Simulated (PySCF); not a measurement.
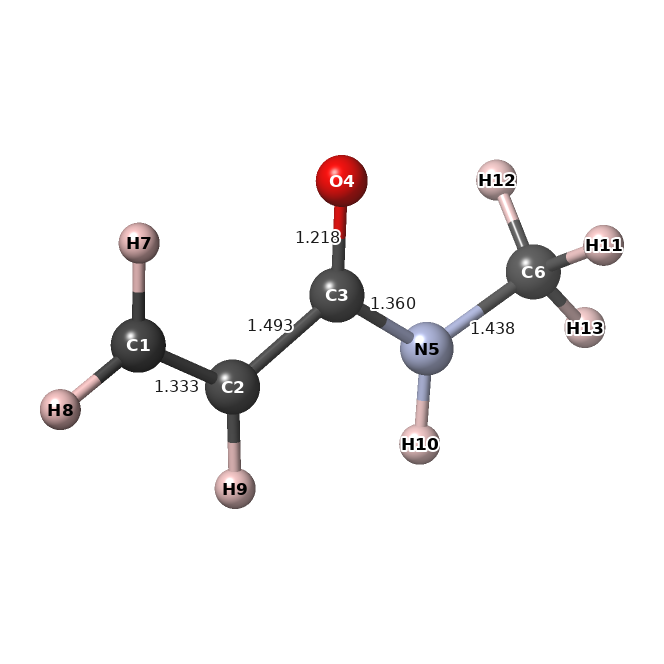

Bond lengths are marked in Å; every bond is drawn as one stick. The computed structure is the end point of a PBE0-D3(BJ)/def2-SVP optimisation. No frequency run is at hand to confirm it as a minimum.

Assign a bond order to each marked bond.

C1–C2 double; C2–C3 single; C3–O4 double; C3–N5 single; N5–C6 single.

Write the SMILES.

C=CC(=O)NC

Time and hardware: the PBE0-D3(BJ)/def2-SVP geometry optimisation behind this (13 atoms in its input) needed 32 s (wall time) on one thread (processor not recorded).
